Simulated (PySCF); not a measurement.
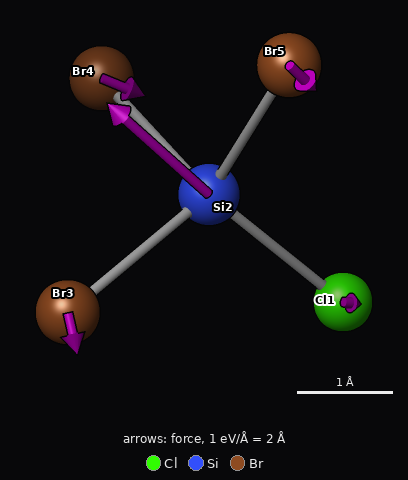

Starting geometry of SiBr$_{3}$Cl with the computed forces as purple arrows. The picture is a ball-and-stick view, seen from a free direction.

The start comes from GFN2-xTB. Its atoms were then displaced at random by about 0.01 Å.

All numbers below come from PBE0-D3(BJ)/def2-TZVP geometry optimisation, gas phase (PySCF 2.14.0, density-fitted response routines). 

What follows when this structure is relaxed?

Answer. It isn't relaxed: the largest force vector, on Si2, is 0.81 eV/Å. The final displacements follow the starting forces only in part (cosine between the two patterns 0.72). Si2 moves most after the best rigid fit: 0.068 Å. By element the largest moves are Si 0.068 Å, Br 0.057 Å, Cl 0.052 Å. Among the contacts that change: Cl1–Si2 2.011 → 2.028 Å, Si2–Br5 2.206 → 2.192 Å, Si2–Br4 2.203 → 2.192 Å. Bond angles that change, for instance: Br3–Si2–Br4 105.9° → 109.7°, Cl1–Si2–Br4 112.7° → 109.3°, Br3–Si2–Br5 106.6° → 109.7°. Over 4 geometry steps the energy falls by 0.043 eV.

Time and hardware: the PBE0-D3(BJ)/def2-TZVP geometry optimisation behind this (5 atoms in its input) took 1.8 min on one thread of AMD EPYC 9R14, with a peak memory of 1 GiB. The host was shared, so the time is rough.
